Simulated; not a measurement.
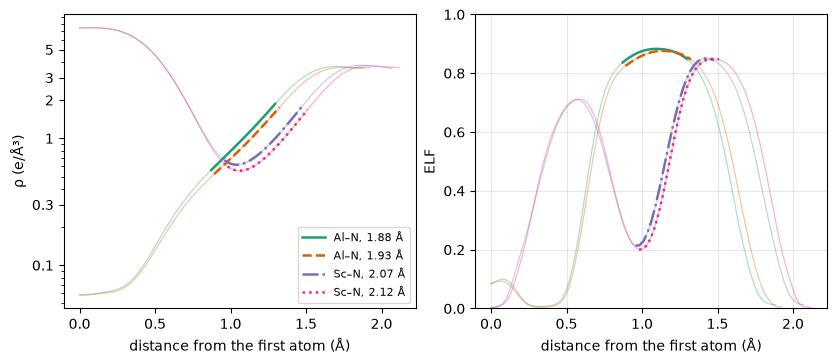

Figure 1: ScAl3N3. Valence charge density (pseudo) and electron localisation function along straight lines between neighbouring atoms. Thin, pale parts lie inside the atomic spheres.

Space group Cm; a cell that goes back to a database of computed crystals (as listed there, or changed since), not necessarily the ambient phase; a generated structure, not necessarily the stable one; computed without spin polarisation.

Method: DFT PBE, scalar-relativistic, plane waves, PAW.

In a PAW calculation such maps are meaningful between the atoms, not at the nuclei.

**Compare the contacts.**

Al–N (1.88 Å): the density is about 0.68 e/Å³ at the midpoint; the ELF peaks at about 0.90 in the valence shell of N, 0.8 Å from its nucleus, and is about 0.85 at the midpoint.
Al–N (1.93 Å): ρ at the midpoint is about 0.63 e/Å³; the ELF peaks at about 0.90 in the valence shell of N, 0.8 Å from its nucleus, and is about 0.85 at the midpoint.
Sc–N (2.07 Å): the density is about 0.62 e/Å³ at the midpoint; the ELF peaks at about 0.85 in the valence shell of N, 0.6 Å from its nucleus, and is about 0.25 at the midpoint: no shared electron pair shows on this line.
Sc–N (2.12 Å): ρ is about 0.55 e/Å³ halfway; the ELF peaks at about 0.85 in the valence shell of N, 0.6 Å from its nucleus, and is about 0.25 at the midpoint (no shared electron pair shows on this line).

Cost: the PBE cell relaxation behind this (7 atoms in its input) took 3.9 min (wall time) on one thread of Arm Neoverse V1, with a peak memory of 0.57 GiB. The command was `dft run input.yaml --threads 1 --pin off --max-ram 2560MiB --backend cpu --events-out ev --progress --plain --runs-dir out`. The host was shared, so the time is rough. The program was a development build.
